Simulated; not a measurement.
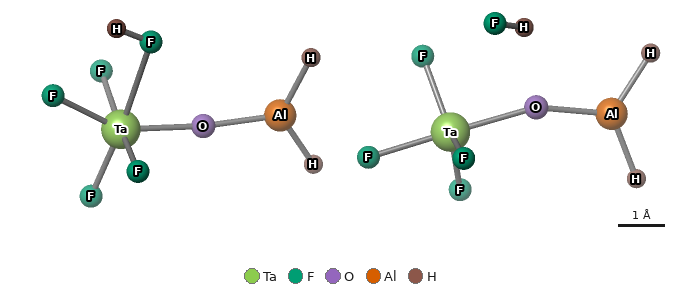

Two geometries of TaAlH3OF5, drawn at one scale. One is the start of a relaxation, the other its converged end. Style: ball-and-stick. Shown at a tilt.

Theory: RHF/def2-SVP. Settings: no spin polarisation; force threshold 0.03 eV/Å; at most 50 steps.

Which geometry has the lower energy?

Answer. The left one is the relaxed one. The run was meant to prepare an end point of a later path (reaction) calculation, from a guessed geometry; whether the relaxed structure still is that end point isn't judged here. The atom that moves furthest after the best rigid fit is an F atom (1.65 Å). By element the largest moves are F 1.65 Å, H 1.58 Å, O 0.50 Å, Ta 0.24 Å, Al 0.20 Å. Some distances before and after: F–Ta 3.126 → 2.386 Å, H–Ta 3.021 → 2.782 Å, O–Ta 1.966 → 1.859 Å, F–Ta 1.856 → 1.891 Å. New bonds form, among them: F–Ta (3.13 → 2.39 Å). Bond angles that change, for instance: F–Ta–F 128.0° → 166.1°, F–Ta–O 178.9° → 148.9°, F–Ta–F 116.6° → 96.1°. Over 27 accepted moves (30 points after the start) the energy falls by 0.612 eV. The largest force component goes from 1.4 to 0.02 eV/Å. The line search rejected the trial steps at points 9, 17, 19 of the run, counted from 0.

Limits of the set-up: the start holds two separate molecules, 2.2 Å apart at their closest, whose relative position is a soft coordinate and is computed without a dispersion correction; Hartree-Fock leaves out electron correlation.

Run time: the run behind this (11 atoms in its input) needed 1.8 min of wall time on 4 threads of Intel Xeon Platinum 8259CL (Skylake/Cascade Lake), with a peak memory of 0.46 GiB. Command: `dft run input.yaml --threads 4 --pin off --max-ram 5120MiB --backend cpu --events-out ev --progress --plain --runs-dir out`. The host was shared, and the program was a development build.
